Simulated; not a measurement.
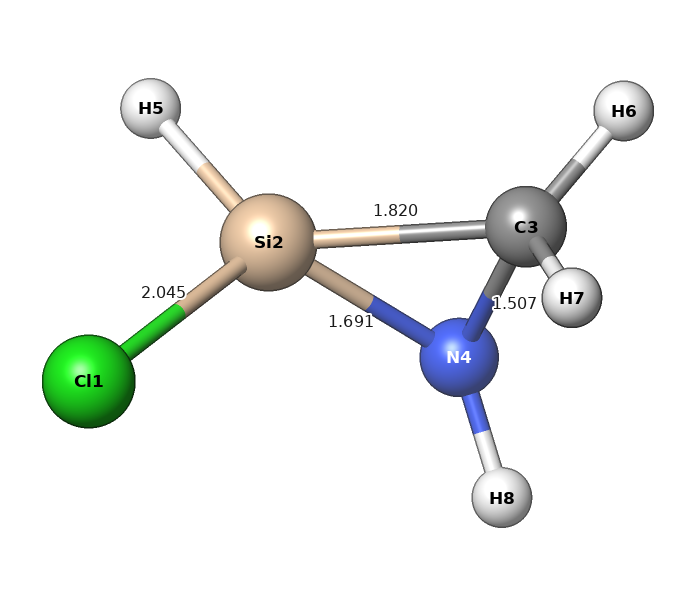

The numbers beside the sticks are distances in Å. Sticks don't show bond order. The computed structure is the end point of a PBE0-D4/def2-TZVP optimisation.

Question: Which of the marked bonds are single, double, triple or aromatic?

Answer: Cl1–Si2 single; Si2–C3 single; Si2–N4 single; C3–N4 single.

Question: Write the SMILES.

Answer: Cl[Si@H]1CN1

Run time: the PBE0-D4/def2-TZVP relaxation behind this (8 atoms in its input) needed 37 s of wall time on 2 threads of Intel Xeon Platinum 8259CL. The host was shared with other jobs. The program was a development build.
